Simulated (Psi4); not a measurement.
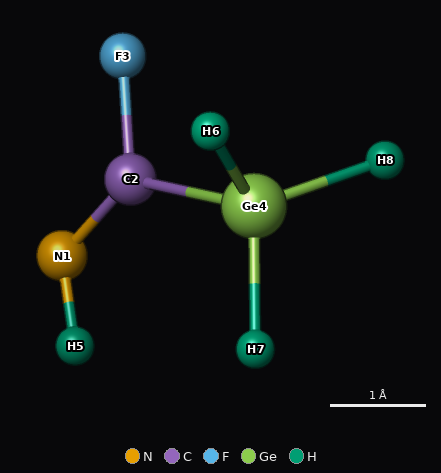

Fig. 1: The input geometry (ball-and-stick view, seen at a tilt; atoms are numbered from 1 in the order of the input). Sticks mark near contacts. Bond lengths as drawn: C–F 1.35 Å, C–Ge 1.98 Å, C–N 1.25 Å, Ge–H 1.53 Å and H–N 1.02 Å.

**Geometry relaxation of CH4FGeN (part 1 of 2)**

The run: geometry relaxation of CH4FGeN. Method and program: PBE0/pcseg-1, RKS, dispersion D4 (Psi4 1.11).

The geometry comes from this level: PBE0-D4/def2-TZVP.

Input file (run_ase.py):
```python
import numpy as np
from ase.calculators.psi4 import Psi4
from ase import Atoms
from ase.optimize import BFGSLineSearch

mol = Atoms(['N', 'C', 'F', 'Ge', 'H', 'H', 'H', 'H'], positions=[
    [1.895900, 0.222300, -0.348500],
    [0.908100, 0.027300, 0.385600],
    [1.137400, -0.127100, 1.702400],
    [-1.019900, -0.103800, -0.035500],
    [1.617200, 0.325400, -1.319900],
    [-1.766200, 1.006900, 0.710300],
    [-1.149700, 0.071600, -1.553900],
    [-1.530700, -1.479600, 0.403700],
])
calc = Psi4(atoms=mol, method='pbe0-d4', basis='pcseg-1', memory='1600MB', num_threads=1, charge=0, multiplicity=1, label='calc')
calc.psi4.set_options({'df_basis_scf': 'def2-universal-jkfit'})
mol.calc = calc

opt = BFGSLineSearch(mol)
done = opt.run(fmax=0.01, steps=60)
print('converged:', done)
for s, p in zip(mol.symbols, mol.positions):
    print(f'{s:2s} {p[0]:12.6f} {p[1]:12.6f} {p[2]:12.6f}')
```

Machine: 1 thread of Intel Xeon (Sapphire Rapids), 32 GiB of memory available, shared host.

Command:
```bash
python run_ase.py
```

Log:
```
gradient() will perform analytic gradient computation.

   => Loading Basis Set <=

    Name: PCSEG-1
    Role: ORBITAL
    Keyword: BASIS

   => PBE0-D4(BJ,EEQ)ATM: Empirical Dispersion <=

        a1 =       0.400856
        a2 =       5.029288
       alp =      16.000000
        s6 =       1.000000
        s8 =       1.200655
        s9 =       1.000000
        ga =       3.000000
        gc =       2.000000
        wf =       6.000000

         ---------------------------------------------------------
                                   SCF
                              RKS Reference
                        1 Threads,   1525 MiB Core
         ---------------------------------------------------------

  ==> Geometry <==

    Molecular point group: c1
    Full point group: C1

    Geometry (in Angstrom), charge = 0, multiplicity = 1:

       Center              X                  Y                   Z               Mass
    ------------   -----------------  -----------------  -----------------  -----------------
         N            2.059062644890     0.277786922384    -0.574675429000    14.003074004430
         C            1.067026155602     0.082424519004     0.158879737708    12.000000000000
         F            1.291054728791    -0.072996216188     1.480837952555    18.998403162730
         GE          -0.865089952334    -0.049205307166    -0.261185660969    73.921177761000
         H            1.773222958066     0.380480742054    -1.548676314173     1.007825032230
         H           -1.608078845724     1.062459599399     0.485231817431     1.007825032230
         H           -0.992490882600     0.126564987890    -1.779782670430     1.007825032230
         H           -1.372470151801    -1.425471654831     0.178340927998     1.007825032230

  Running in c1 symmetry.

  Rotational constants: A =      0.33139  B =      0.09196  C =      0.07400 [cm^-1]
  Rotational constants: A =   9934.84550  B =   2756.93781  C =   2218.59883 [MHz]
  Nuclear repulsion =  257.560617427629495

  Charge       = 0
  Multiplicity = 1
  Electrons    = 58
  Nalpha       = 29
  Nbeta        = 29

  ==> Algorithm <==

  SCF Algorithm Type is DF.
  DIIS enabled.
  MOM disabled.
  Fractional occupation disabled.
  Guess Type is SAD.
  Energy threshold   = 1.00e-08
  Density threshold  = 1.00e-08
  Integral threshold = 1.00e-12

  ==> Primary Basis <==

  Basis Set: PCSEG-1
    Blend: PCSEG-1
    Number of shells: 41
    Number of basis functions: 89
    Number of Cartesian functions: 94
    Spherical Harmonics?: true
    Max angular momentum: 2

  ==> DFT Potential <==

   => LibXC <=

    Version 7.1.2

   => Composite Functional: PBE0-D4BJEEQATM <=

    PBE0-d4bjeeqatm Hyb-GGA Exchange-Correlation Functional

    Deriv               =              1
    GGA                 =           TRUE
    Meta                =          FALSE

    Exchange Hybrid     =           TRUE
    MP2 Hybrid          =          FALSE

   => Exchange Functionals <=

    0.7500   Perdew, Burke & Ernzerhof

   => Exact (HF) Exchange <=

    0.2500               HF

   => Correlation Functionals <=

    1.0000   Perdew, Burke & Ernzerhof

   => LibXC Density Thresholds  <==

    XC_HYB_GGA_XC_PBEH:  1.00E-15

   => Molecular Quadrature <=

    Radial Scheme          =       TREUTLER
    Pruning Scheme         =           NONE
    Nuclear Scheme         =       TREUTLER

    Blocking Scheme        =         OCTREE
    BS radius alpha        =              1
    Pruning alpha          =              1
    Radial Points          =             75
    Spherical Points       =            302
    Total Points           =         173005
    Total Blocks           =           1349
    Max Points             =            256
    Max Functions          =             87
    Weights Tolerance      =       1.00E-15

   => Loading Basis Set <=

    Name: DEF2-UNIVERSAL-JKFIT
    Role: JKFIT
    Keyword: DF_BASIS_SCF

  ==> Integral Setup <==

  DFHelper Memory: AOs need 0.037 GiB; user supplied 0.783 GiB.
  SCF_SUBTYPE=INCORE selected. In-core MEM_DF algorithm will be used.
  Using in-core AOs.

  ==> MemDFJK: Density-Fitted J/K Matrices <==

    J tasked:                   Yes
    K tasked:                   Yes
    wK tasked:                   No
    Memory [MiB]:               801
    Algorithm:                 Core
    Schwarz Cutoff:           1E-12
    Mask sparsity (%):       1.9694
    Fitting Condition:        1E-10

   => Auxiliary Basis Set <=

  Basis Set: DEF2-UNIVERSAL-JKFIT
    Blend: DEF2-UNIVERSAL-JKFIT
    Number of shells: 159
    Number of basis functions: 567
    Number of Cartesian functions: 726
    Spherical Harmonics?: true
    Max angular momentum: 5

  Cached 100.0% of DFT collocation blocks in 0.335 [GiB].

  Minimum eigenvalue in the overlap matrix is 6.0379528737E-03.
  Reciprocal condition number of the overlap matrix is 1.3045428596E-03.
    Using symmetric orthogonalization.

  ==> Pre-Iterations <==

  SCF Guess: Superposition of Atomic Densities via on-the-fly atomic UHF (no occupation information).

   -------------------------
    Irrep   Nso     Nmo
   -------------------------
     A         89      89
   -------------------------
    Total      89      89
   -------------------------

  ==> Iterations <==

                           Total Energy        Delta E     RMS |[F,P]|

   @DF-RKS iter SAD: -2267.61510736845003   -2.26762e+03   0.00000e+00
   @DF-RKS iter   1: -2270.48743381476925   -2.87233e+00   1.42934e-02 ADIIS/DIIS
   @DF-RKS iter   2: -2270.58856944976787   -1.01136e-01   1.50389e-02 ADIIS/DIIS
   @DF-RKS iter   3: -2271.27232989297954   -6.83760e-01   4.11297e-03 ADIIS/DIIS
   @DF-RKS iter   4: -2271.32622217045082   -5.38923e-02   1.63170e-03 ADIIS/DIIS
   @DF-RKS iter   5: -2271.33514732813319   -8.92516e-03   1.47228e-04 ADIIS/DIIS
   @DF-RKS iter   6: -2271.33520906057538   -6.17324e-05   8.25761e-05 DIIS
   @DF-RKS iter   7: -2271.33522812648152   -1.90659e-05   1.26505e-05 DIIS
   @DF-RKS iter   8: -2271.33522859284631   -4.66365e-07   4.03007e-06 DIIS
   @DF-RKS iter   9: -2271.33522866040494   -6.75586e-08   5.51225e-07 DIIS
   @DF-RKS iter  10: -2271.33522866177918   -1.37425e-09   1.01966e-07 DIIS
   @DF-RKS iter  11: -2271.33522866183921   -6.00267e-11   1.48275e-08 DIIS
   @DF-RKS iter  12: -2271.33522866184194   -2.72848e-12   3.08868e-09 DIIS
  Energy and wave function converged.

  ==> Post-Iterations <==

   Electrons on quadrature grid:
      Ntotal   =   58.0000051491 ; deviation = 5.149e-06

    Orbital Energies [Eh]
    ---------------------

    Doubly Occupied:

       1A   -399.009736     2A    -49.874211     3A    -44.384359
       4A    -44.383927     5A    -44.383879     6A    -24.776831
       7A    -14.386064     8A    -10.349167     9A     -6.296213
      10A     -4.473025    11A     -4.471655    12A     -4.471360
      13A     -1.277921    14A     -1.271393    15A     -1.270684
      16A     -1.269465    17A     -1.268268    18A     -1.268043
      19A     -0.956843    20A     -0.663301    21A     -0.611108
      22A     -0.536595    23A     -0.499095    24A     -0.483990
      25A     -0.408924    26A     -0.382906    27A     -0.375450
      28A     -0.339942    29A     -0.301284

    Virtual:

      30A     -0.021763    31A      0.015088    32A      0.042519
      33A      0.044825    34A      0.069839    35A      0.084105
      36A      0.162698    37A      0.233572    38A      0.248315
      39A      0.264274    40A      0.297675    41A      0.309555
      42A      0.361382    43A      0.410155    44A      0.418917
      45A      0.426789    46A      0.466706    47A      0.517046
      48A      0.520775    49A      0.534736    50A      0.637839
      51A      0.731081    52A      0.748399    53A      0.759968
      54A      0.811088    55A      0.831327    56A      0.844129
      57A      0.935732    58A      1.106271    59A      1.132476
      60A      1.228628    61A      1.444143    62A      1.467305
      63A      1.528667    64A      1.649108    65A      1.713925
      66A      1.755469    67A      1.775104    68A      1.921446
      69A      1.928836    70A      1.965296    71A      2.026312
      72A      2.086402    73A      2.112753    74A      2.121146
      75A      2.167784    76A      2.265558    77A      2.269658
      78A      2.277888    79A      2.324467    80A      2.389649
      81A      2.469050    82A      2.492226    83A      2.591261
      84A      2.631046    85A      2.846609    86A      2.943053
      87A      2.978834    88A      3.345805    89A      3.408932

    Final Occupation by Irrep:
              A
    DOCC [    29 ]
    NA   [    29 ]
    NB   [    29 ]

  @DF-RKS Final Energy: -2271.33522866184194

   => Energetics <=

    Nuclear Repulsion Energy =            257.5606174276294951
    One-Electron Energy =               -3674.3404661186391422
    Two-Electron Energy =                1223.1241966609886731
    DFT Exchange-Correlation Energy =     -77.6753766298129307
    Empirical Dispersion Energy =          -0.0042000020078394
    VV10 Nonlocal Energy =                  0.0000000000000000
    Total Energy =                      -2271.3352286618419384

Computation Completed

Properties will be evaluated at   0.000000,   0.000000,   0.000000 [a0]

Properties computed using the SCF density matrix

 Multipole Moments:

 ------------------------------------------------------------------------------------
     Multipole            Electronic (a.u.)      Nuclear  (a.u.)        Total (a.u.)
 ------------------------------------------------------------------------------------

 L = 1.  Multiply by 2.5417464519 to convert [e a0] to [Debye]
 Dipole X            :         -5.8748599            4.8233230           -1.0515369
 Dipole Y            :         -0.6735030            0.6643398           -0.0091632
 Dipole Z            :          0.7490938           -1.4451405           -0.6960467
 Magnitude           :                                                    1.2610689

 ------------------------------------------------------------------------------------

	total time  =          7 seconds =       0.12 minutes

         ------------------------------------------------------------
                                   SCF GRAD
         ------------------------------------------------------------

  ==> Geometry <==

    Molecular point group: c1
    Full point group: C1

    Geometry (in Angstrom), charge = 0, multiplicity = 1:
```
